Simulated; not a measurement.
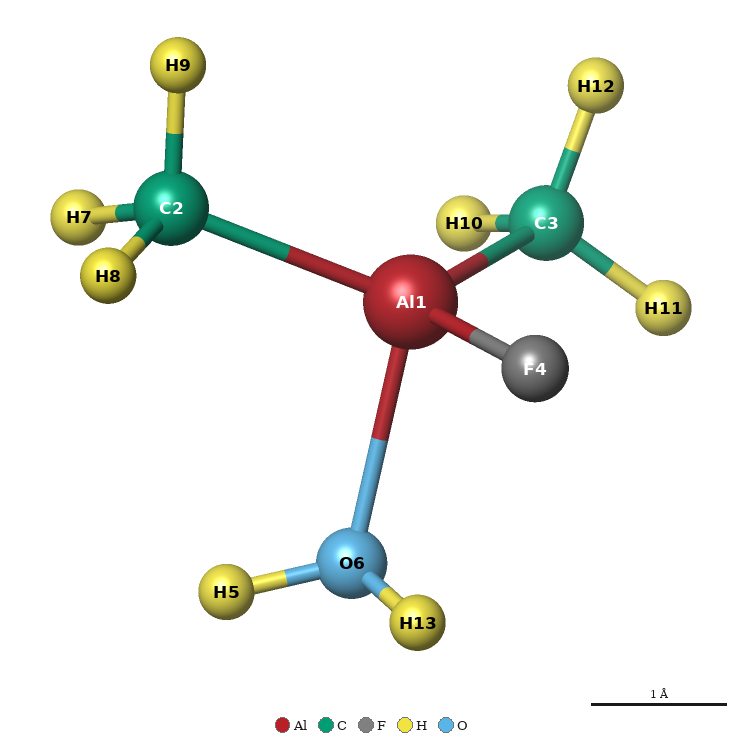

Orthographic view with a scale bar. The geometry was computed by an optimisation with PBE0-D4/def2-TZVP.

Reconstruct the coordinates (Å) as seen: x to the right, y up, z towards the viewer, origin at the mean of the atomic positions.

```xyz
13
C2H8AlFO
Al   0.34   0.07   0.32
C   -1.44   0.77   0.74
C    1.35   0.66  -1.24
F    1.27  -0.42   1.64
H   -1.03  -2.08   0.09
O   -0.10  -1.87  -0.03
H   -2.13   0.70  -0.11
H   -1.91   0.27   1.60
H   -1.39   1.84   1.00
H    0.74   0.66  -2.15
H    2.22   0.03  -1.43
H    1.72   1.68  -1.12
H    0.39  -2.31   0.68
```

The PBE0-D4/def2-TZVP run behind this (13 atoms in its input) took 36 s (wall time) on 8 threads of Arm Neoverse V1. The host was shared, so the time is rough. The program was a development build.
